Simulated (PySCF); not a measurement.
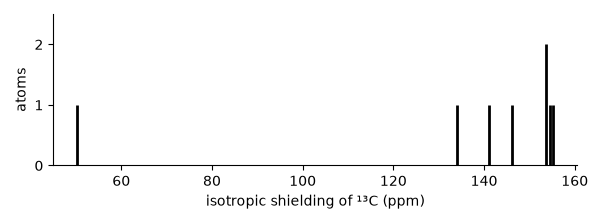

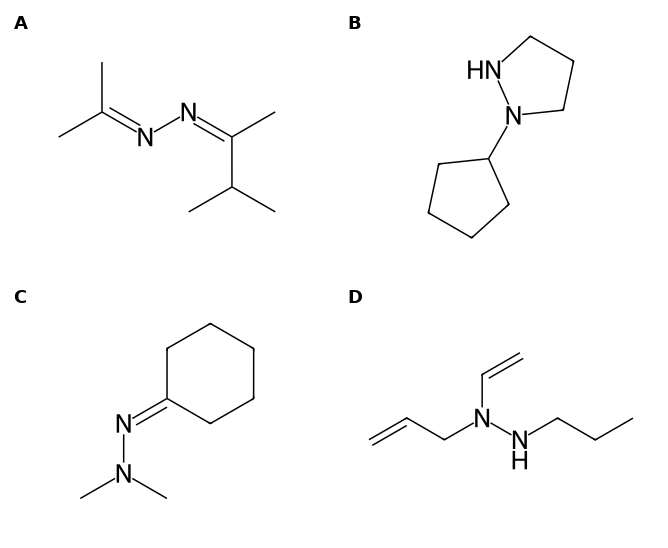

The sticks are computed shieldings of one of the molecules, for one fixed geometry (GFN2-xTB) with near-equal lines merged to their mean. Low shielding means a high chemical shift. Method: GIAO PBE0/pcSseg-1 NMR shielding, non-relativistic, gas phase (PySCF 2.14.0).

**Match the spectrum to a structure.**

C, `CN(C)N=C1CCCCC1`. Its 8 C atoms give lines at 50.2, 134.1, 141.0, 146.1, 153.7 (2 atoms), 154.5, 155.3 ppm.

Cost: 4 timed runs behind this (PBE0/pcSseg-1 NMR shielding; inputs of 26 atoms) needed 2.7 to 3 min of wall time each, on one thread (processor not recorded).
